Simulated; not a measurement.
**Run report: C$_{2}$H$_{6}$Be$_{2}$F$_{2}$ (charge +1), single-point calculation**

- system: C$_{2}$H$_{6}$Be$_{2}$F$_{2}$, charge +1, multiplicity 2
- method: UKS r2SCANh-d4/LANL2DZ

The geometry comes from this level: r2SCAN-D4/def2-SVP.

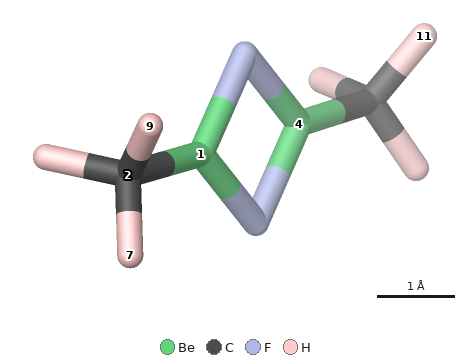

*The structure as given in the input (stick view, seen at a tilt; atoms are numbered from 1 in the order of the input). Sticks mark near contacts.*

Input:
```yaml
crystal:
  periodic: [false, false, false]
  atoms:
    - {symbol: Be, position_ang: [-0.452387, -1.037700, 0.156274]}
    - {symbol: C, position_ang: [-1.114076, -2.571013, 0.334412]}
    - {symbol: F, position_ang: [0.803166, -0.250606, 0.747333]}
    - {symbol: Be, position_ang: [0.447899, 1.045235, -0.113253]}
    - {symbol: C, position_ang: [1.115462, 2.570774, -0.331700]}
    - {symbol: F, position_ang: [-0.810716, 0.259836, -0.701321]}
    - {symbol: H, position_ang: [-0.729404, -3.108078, 1.218477]}
    - {symbol: H, position_ang: [-0.899157, -3.214643, -0.539109]}
    - {symbol: H, position_ang: [-2.215100, -2.546933, 0.422627]}
    - {symbol: H, position_ang: [1.727710, 2.621641, -1.251649]}
    - {symbol: H, position_ang: [0.347844, 3.357717, -0.438973]}
    - {symbol: H, position_ang: [1.778771, 2.873771, 0.496873]}
basis:
  gaussian: {orbitals: LANL2DZ}
total_charge: 1
magnetization: {spin_polarized: true, initial_magnetization: 1}
hamiltonian: {xc: {name: r2SCANh}, dispersion: d4}
scf: {omitted_lower_state_checks: [starts]}
```

Machine: 4 threads of Arm Neoverse V1, 23 GiB of memory available, shared host.

Launched with:
```bash
dft run in.yaml --threads 4 --pin off --events-out ev --progress --plain --max-ram 3916MiB
```

What the program printed:
```
Error: [file] can't be read: No such file or directory (os error 2)
```

What the run reported:

| quantity | value |
| --- | --- |
| outcome | refused by the program |

What went wrong:

A setting was made wrong on purpose: basis. The program refused the input: “[file] can't be read: No such file or directory (os error 2)”

The run behind this (12 atoms in its input) lasted 0.05 s of wall time on 4 threads of Arm Neoverse V1. The machine was shared with other jobs. The program was a development build.
